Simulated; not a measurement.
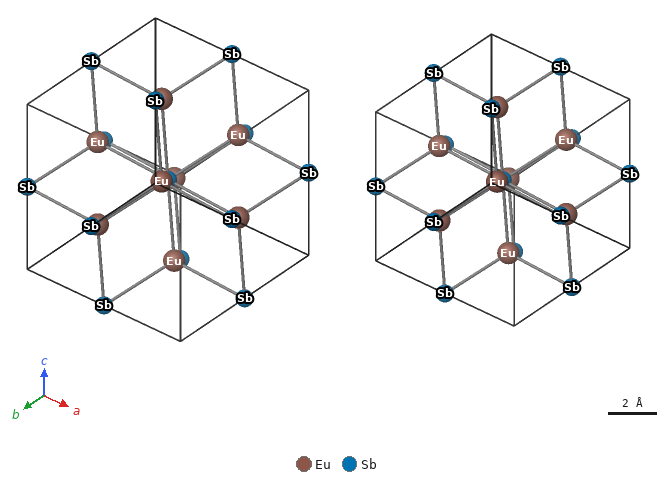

Two geometries of a crystal of Eu₂Sb (a generated structure, set up in Fm-3m) (coarse preliminary run), drawn at one scale. One is the start of a relaxation, the other its converged end. Style: ball-and-stick. Shown: the conventional cell (4 times the calculation's cell), from a free direction. Lengths and directions refer to the drawn axes.

Method: DFT PBE, scalar-relativistic, plane waves, PAW. (plane-wave cutoff 420 eV; k-point mesh 4 × 4 × 4; occupations gaussian; smearing width 0.1 eV; collinear spin; cell and atoms relaxed; force threshold 0.04 eV/Å; at most 70 steps)

**Which geometry has the lower energy?**

The right one is the relaxed one. Over 2 accepted moves (3 points after the start) the energy falls by 0.839 eV per cell of the calculation. All forces vanish by symmetry, so only the cell relaxes. The pressure goes from −4.75 to −0.04 GPa. The SCF was repeated once at an unchanged geometry on a basis and grid sized afresh for the cell, which shifted the energy by 10.6 meV per cell of the calculation at most. No atom moves by more than 0.005 Å relative to the cell. The volume changes by −26.5 %, with a = b = c 8.490 → 7.662 Å (−9.7 %). Near-neighbour distances that change, for instance: Eu–Sb 3.676 → 3.318 Å. The space group stays Fm-3m (No. 225). The run took 51 s on 1 thread of Arm Neoverse V1, with other jobs on the host, peak memory 0.46 GiB.

Limits of the set-up: 4f states are treated without a Hubbard U.
